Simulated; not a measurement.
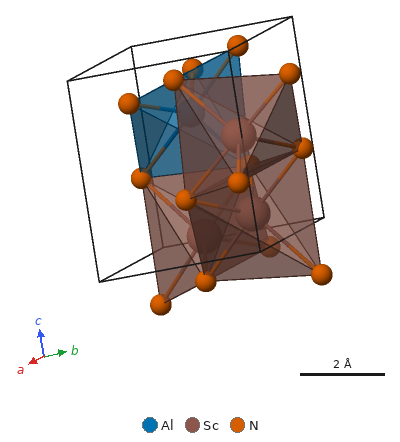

**Figure 1.** The input geometry (polyhedral view of the reduced cell, seen slightly off an axis; polyhedra are completed across the faces of the cell). An atom can appear more than once, as a periodic image.

**Single-point calculation, with input and output: Sc3AlN4**

Sc3AlN4 (8 atoms in the cell), computed with DFT, r2SCAN, plane waves, PAW.

The structure was built on a prototype by a generator; it need not be a known phase. The run did not end well. The geometry comes from this level: r2SCAN.

### The input
```yaml
crystal:
  lattice:
    - [5.3924530764, -1.790016103, -0.7158399658]
    - [5.3924530764, 1.790016103, -0.7158399658]
    - [-2.9599943422, 0.0, 5.5814619401]
  atoms:
    - { symbol: Al, position: [1.0312284558, 1.0312284558, 0.3714260578] }
    - { symbol: Sc, position: [0.285773423, 0.285773423, 0.9515417184] }
    - { symbol: "N", position: [0.7818008171, 0.7818008171, 0.1163765603] }
    - { symbol: "N", position: [0.0312553758, 0.0312553758, 0.677980279] }
    - { symbol: Sc, position: [0.5312478659, 0.5312478659, 0.858570686] }
    - { symbol: Sc, position: [0.7767216369, 0.7767216369, 0.4425019852] }
    - { symbol: "N", position: [0.2807209211, 0.2807209211, 0.6152945984] }
    - { symbol: "N", position: [0.5312515044, 0.5312515044, 0.2163081149] }
kpoints:
  mp_grid: { grid: [6, 6, 6] }
hamiltonian:
  xc: r2scan
scf:
  occupations: { method: fixed }
dielectric: {}
```

Run on 4 threads of Arm Neoverse V1, 24 GiB of memory available, shared host.

Command:
```bash
dft run input.yaml --threads 4 --pin off --max-ram 6451MiB --backend cpu --events-out ev --progress --plain --runs-dir out
```

### Log
```
Engine: dft, aarch64-unknown-linux-gnu
Pseudopotentials: kind: paw
Pseudopotential: Al, paw, valence charge 3, recommended cutoff 500 eV (meta_gga), Al.paw
Pseudopotential: Sc, paw, valence charge 11, recommended cutoff 500 eV (meta_gga), Sc.paw
Pseudopotential: N, paw, valence charge 5, recommended cutoff 500 eV (meta_gga), N.paw
Functional definition: r2SCAN
  parameter k0 = 0.174
  parameter k1 = 0.065
  parameter a1 = 4.9479
  exchange = r2scan_x(k0 = k0, k1 = k1, a1 = a1)
  correlation = r2scan_c
Crystal: 8 atoms, lattice volume = 100.165 Å³
Basis set: ecut = 500 eV, 2549 PW (Γ), exchange–correlation on 180×180×192 points (64 copies of the dense FFT grid, shifted against one another)
Bands: 36, of which v1, the nominal top of the filled ones, is band 28 counted from 1 (27 counted from 0)
Symmetry: 2 space group operations
k-points: 112 of 216 (irreducible under 1 space group operation, time reversal used)
Non-local potential: Al, projectors of the file, l = 0: 2, l = 1: 2, l = 2: 1
Non-local potential: Sc, projectors of the file, l = 0: 3, l = 1: 2, l = 2: 3, l = 3: 1
Non-local potential: N, projectors of the file, l = 0: 2, l = 1: 2, l = 2: 1
PAW form: soft (Blöchl's): semilocal exchange-correlation on the pseudo side does not see the compensation charge
PAW frozen core: Al, regenerated for the run's functional (the file was generated under x = pbe(κ = 0.804, μ = 0.2195149727645171), c = pbe(β = 0.06672455060314922))
PAW frozen core: Sc, regenerated for the run's functional (the file was generated under x = pbe(κ = 0.804, μ = 0.2195149727645171), c = pbe(β = 0.06672455060314922))
PAW frozen core: N, regenerated for the run's functional (the file was generated under x = pbe(κ = 0.804, μ = 0.2195149727645171), c = pbe(β = 0.06672455060314922))
PAW one-centre angular grid: Al, 302 points (default); XC on 160 Gauss nodes
PAW one-centre angular grid: Sc, 590 points (default); XC on 160 Gauss nodes
PAW one-centre angular grid: N, 302 points (default); XC on 160 Gauss nodes
Initial density: superposition of atomic densities (neutral atoms: chi_scale 0, normalization atom), corrected by the library's trained network
Initial wavefunctions: pseudopotential atomic-orbital guess
Functional: x = r2scan, c = r2scan; τ floored in thin density (d = 2e-4 eV/Å³)
SCF iter   1: F=—  HF=-8515.967784 eV  |F-HF|=—  |Δ(HF+E_count)|=         —  Δρ=1.44e-2  dr2=2.50e-1  dr2_τ=5.04e-1  ethr=1.77e-3  ⟨swp⟩=4.0  Hψ=13923  notcnv=0  defer=654
preconditioner: auto → Resta (q_TF=auto, 2.476 Å⁻¹)  ε∞=5.5  [insulator: Δε(μ)=1.453 eV  Ē_g=9.923 eV  n_scr=32 (ndim 8)  ℏωp=21.0 eV  f_vac=0.000  ε∞_Penn≈5.5]
SCF iter   2: F=—  HF=-8516.179048 eV  |F-HF|=—  |Δ(HF+E_count)|=   2.11e-1  Δρ=6.04e-3  dr2=1.82e-2  dr2_τ=6.18e-3  ethr=4.47e-4  ⟨swp⟩=2.0  Hψ=7017  notcnv=0  defer=614
SCF iter   3: F=—  HF=-8516.178560 eV  |F-HF|=—  |Δ(HF+E_count)|=   4.87e-4  Δρ=2.77e-3  dr2=3.99e-3  dr2_τ=3.59e-4  ethr=3.26e-5  ⟨swp⟩=2.8  Hψ=6170  notcnv=0  defer=672
SCF iter   4: F=—  HF=-8516.178723 eV  |F-HF|=—  |Δ(HF+E_count)|=   1.62e-4  Δρ=5.05e-4  dr2=1.96e-4  dr2_τ=4.70e-5  ethr=7.12e-6  ⟨swp⟩=2.5  Hψ=5332  notcnv=0  defer=672
SCF iter   5: F=—  HF=-8516.178736 eV  |F-HF|=—  |Δ(HF+E_count)|=   1.37e-5  Δρ=1.76e-4  dr2=2.96e-5  dr2_τ=5.70e-6  ethr=3.51e-7  ⟨swp⟩=2.0  Hψ=5438  notcnv=0  defer=536
SCF iter   6: F=—  HF=-8516.178739 eV  |F-HF|=—  |Δ(HF+E_count)|=   2.74e-6  Δρ=5.02e-5  dr2=2.17e-6  dr2_τ=2.55e-7  ethr=5.29e-8  ⟨swp⟩=2.0  Hψ=5438  notcnv=0  defer=389
SCF iter   7: F=—  HF=-8516.178707 eV  |F-HF|=—  |Δ(HF+E_count)|=   3.21e-5  Δρ=1.18e-5  dr2=1.51e-7  dr2_τ=9.20e-9  ethr=3.88e-9  ⟨swp⟩=2.0  Hψ=5824  notcnv=0  defer=383
SCF iter   8: F=—  HF=-8516.178707 eV  |F-HF|=—  |Δ(HF+E_count)|=   3.12e-8  Δρ=4.99e-6  dr2=3.32e-8  dr2_τ=3.27e-9  ethr=2.69e-10  ⟨swp⟩=2.0  Hψ=5734  notcnv=0  defer=383
SCF iter   9: F=—  HF=-8516.178707 eV  |F-HF|=—  |Δ(HF+E_count)|=   4.65e-9  Δρ=2.07e-6  dr2=5.83e-9  dr2_τ=4.57e-10  ethr=5.93e-11  ⟨swp⟩=2.0  Hψ=5326  notcnv=0  defer=383
SCF iter  10: F=—  HF=-8516.178707 eV  |F-HF|=—  |Δ(HF+E_count)|=  8.46e-10  Δρ=4.32e-7  dr2=2.32e-10  dr2_τ=1.16e-11  ethr=1.04e-11  ⟨swp⟩=2.0  Hψ=5188  notcnv=0  defer=383
SCF iter  11: F=-8516.178707 eV  HF=-8516.178707 eV  |F-HF|=1.82e-12  |Δ(HF+E_count)|=  2.55e-11  Δρ=7.92e-8  dr2=7.03e-12  dr2_τ=1.02e-12  ethr=1.00e-12  ⟨swp⟩=10.8  Hψ=14478  notcnv=0
SCF 1 converged in 11 iterations: F = -8516.178707 eV  dr2 = 7.03e-12
  greatest PAW one-centre occupation: 1.000 electrons in one spin orbital (limit 2), on the Sc atom at site 1 (counted from 0), in its partial waves of l = 1
NSCF: frozen V_eff on 5 k-points
DFPT response loops at Γ: preconditioner auto → Resta (q_TF=auto, 2.476 Å⁻¹)  ε∞=6.9 (no band partly filled); β = 1.00, the filter's whole step (`scf.mixing.beta` (0.50) is not read by the response loops at its default; to damp them type it under 1.00, their step now; it binds the ground state too); Broyden in place of MSR1
── the response to a field inside a basis, on 6×6×6 k-points: an SCF that follows is theirs, and a resumed run solves both again ──
Bands: 29, of which v1, the nominal top of the filled ones, is band 28 counted from 1 (27 counted from 0)
k-points: 63 of 216 (time reversal used)
Initial density: handed on by an earlier stage of this run
Initial wavefunctions: pseudopotential atomic-orbital guess (no wavefunctions were taken with the density)
Eigensolver: Dense (63 Hₖ)
SCF iter   1: F=—  HF=-8516.071069 eV  |F-HF|=—  |Δ(HF+E_count)|=         —  Δρ=3.35e-4  dr2=2.63e-5  dr2_τ=3.27e-5  ethr=1.00e-1
preconditioner: auto → Resta (q_TF=auto, 2.476 Å⁻¹)  ε∞=7.8  [insulator: Δε(μ)=1.445 eV  Ē_g=8.062 eV  n_scr=32 (ndim 8)  ℏωp=21.0 eV  f_vac=0.000  ε∞_Penn≈7.8]
SCF iter   2: F=—  HF=-8516.071121 eV  |F-HF|=—  |Δ(HF+E_count)|=   5.20e-5  Δρ=1.84e-4  dr2=8.52e-6  dr2_τ=3.30e-6  ethr=4.70e-8
SCF iter   3: F=—  HF=-8516.071136 eV  |F-HF|=—  |Δ(HF+E_count)|=   1.52e-5  Δρ=1.93e-5  dr2=4.02e-7  dr2_τ=6.26e-8  ethr=1.52e-8
SCF iter   4: F=-8516.071136 eV  HF=-8516.071136 eV  |F-HF|=2.29e-8  |Δ(HF+E_count)|=   3.61e-8  Δρ=8.24e-6  dr2=6.11e-8  dr2_τ=5.60e-9  ethr=7.18e-10
SCF 1 converged in 4 iterations: F = -8516.071136 eV  dr2 = 6.11e-8
  greatest PAW one-centre occupation: 1.000 electrons in one spin orbital (limit 2), on the Sc atom at site 5 (counted from 0), in its partial waves of l = 1
DFPT response loops at Γ: preconditioner auto → Resta (q_TF=auto, 2.476 Å⁻¹)  ε∞=6.4 (no band partly filled); β = 1.00, the filter's whole step (`scf.mixing.beta` (0.50) is not read by the response loops at its default; to damp them type it under 1.00, their step now; it binds the ground state too); Broyden in place of MSR1
Step cancelled. What follows is not a result of the run: it is the report of the run's own solve, on kpoints, which converged after 11 SCF iterations.
Free energy (F): -8516.178707 eV
Harris-Foulkes:  -8516.178707 eV  (|F-HF|=1.82e-12)
Internal energy: -8516.178707 eV  (E = F + TS)
E sigma→0 (E₀):  -8516.178707 eV
Fermi energy:    9.932774 eV
--- Per-component energies (eV) ---
  E_band       = -426.226465
  E_kinetic    = 1346.769783
  E_local      = -3362.025669  (includes V_loc(G=0)·N_el)
  E_nonlocal   = 424.975398
  E_hartree    = 1182.605230
  E_xc         = -586.133134
  E_vxc        = -809.043262  (∫ρ·V_xc dr)
  E_paw        = -3877.722744  (= ΣΔE_a)
  E_vpaw       = -441.701758  (= ΣTr[D̂ρ^β])
  E_aug_tail   = 0.000091  (compensation charges beyond the density's cutoff)
  E_vtau       = 49.588450  (kinetic-family band-sum trace: ∫τ·v_τ [+ j·A + Jᵃ·Aᵃ] dr)
  E_ewald      = -3643.753820
  E_core_change = -0.893842  (= ΣΔE_core)
  E_smearing   = -0.000000  (= −TS)
  E_closure    = -0.000000  (closes the sum)
  Σ components = -8516.178707   (vs F -8516.178707, Δ=0.00e0)
--- Band table (eV; the first three rows and the last of 112) ---
  k-point 0: bands = ["-40.4559", "-39.9880", "-39.9774", "-18.3602", "-18.2839", "-18.1583", "-17.8331", "-17.7161", "-17.6781", "-17.6592", "-17.6467", "-17.6087", "-5.3643", "-3.8518", "-3.7088", "-3.4730", "4.2054", "5.8498", "6.1170", "6.6121", "6.8362", "7.3278", "7.3483", "7.3711", "7.5395", "7.9042", "8.1623", "9.9328", "12.4786", "13.1021", "13.1619", "13.4730", "13.9102", "14.6868", "14.7040", "15.0699"]
  k-point 1: bands = ["-40.4553", "-39.9878", "-39.9785", "-18.3443", "-18.2707", "-18.1597", "-17.8263", "-17.7118", "-17.6903", "-17.6655", "-17.6619", "-17.6183", "-5.2695", "-3.8615", "-3.8012", "-3.4861", "4.3244", "5.8431", "6.1291", "6.5970", "6.8054", "7.2160", "7.3794", "7.3897", "7.6107", "7.9156", "8.0971", "9.5786", "12.7035", "13.1463", "13.2561", "13.6680", "14.1619", "14.4178", "14.9872", "15.1730"]
  k-point 2: bands = ["-40.4539", "-39.9869", "-39.9808", "-18.3200", "-18.2281", "-18.1626", "-17.8076", "-17.7347", "-17.7084", "-17.7013", "-17.6694", "-17.6256", "-5.0168", "-4.0897", "-3.8635", "-3.4877", "4.6216", "5.6845", "6.2580", "6.5689", "6.6820", "7.1293", "7.4222", "7.4509", "7.7055", "7.9601", "7.9940", "8.8938", "12.9365", "13.1222", "13.7262", "14.0973", "14.1680", "14.7614", "15.0467", "15.2983"]
  k-point 111: bands = ["-40.4532", "-39.9862", "-39.9824", "-18.3114", "-18.1966", "-18.1639", "-17.7970", "-17.7634", "-17.7333", "-17.6931", "-17.6761", "-17.6272", "-4.7943", "-4.3294", "-3.8691", "-3.4841", "4.8448", "5.5125", "6.3714", "6.5512", "6.5558", "7.1452", "7.4755", "7.5399", "7.6814", "7.9105", "8.1229", "8.4408", "13.0166", "13.1140", "14.0257", "14.0610", "14.2634", "14.8732", "15.4625", "15.4756"]
End of that report.
Error: SIGTERM received: cancelled by the caller after 108 completed visits to k-points in the stopped stage of the field's basis
```

### What the run reported

| quantity | value |
| --- | --- |
| outcome | stopped at the time limit |
| space group (tolerance 0.01 Å) | Imm2 (44) |
| wall time | 4.4 min (CPU time 17 min) |
| peak memory | 3.5 GiB |

### Diagnosis

The run was cut off by its time limit, so the output is incomplete.
